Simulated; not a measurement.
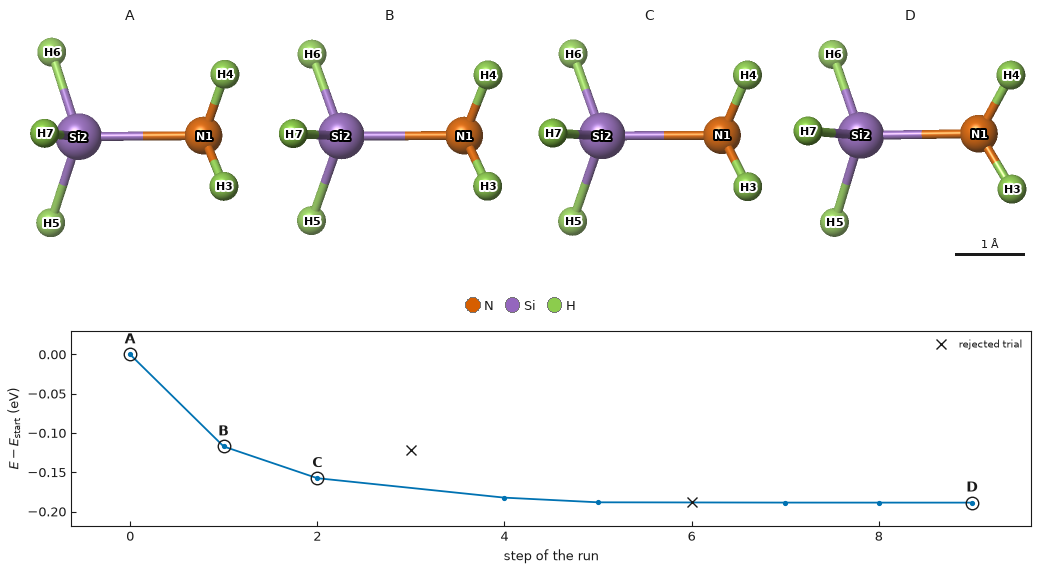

Frames of a relaxation of SiNH₅, marked on the history of the run. The picture is a ball-and-stick view, seen at a tilt.

It is one of the separated products of a reaction.

Computed with RKS PBE0-D4/def2-TZVP. (force threshold 0.005 eV/Å; at most 200 steps)

> Describe the path.

Over 7 accepted moves (9 points after the start) the energy falls by 0.189 eV. The largest force component goes from 2.1 to 0.00092 eV/Å. The line search rejected the trial steps at points 3, 6 of the run, counted from 0. H7 moves most after the best rigid fit: 0.25 Å. By element the largest moves are H 0.25 Å, N 0.12 Å, Si 0.09 Å. Some distances before and after: N1–Si2 1.816 → 1.720 Å, N1–H3 1.030 → 1.007 Å, Si2–H5 1.471 → 1.486 Å, N1–H4 1.018 → 1.007 Å. Among the angles between lasting bonds that change: N1–Si2–H7 105.2° → 116.0°, Si2–N1–H3 109.1° → 119.6°, Si2–N1–H4 109.9° → 119.6°. The run took about 19 core-seconds on a shared host. From step 0 to 1: H7 moves most (0.16 Å), energy −0.117 eV. From step 1 to 2: N1 moves most (0.04 Å), energy −0.040 eV. From step 2 to 9: H3 moves most (0.14 Å), energy −0.031 eV.

Hardware used: 4 threads of AMD EPYC 7R13. The machine was shared, and the program was a development build.
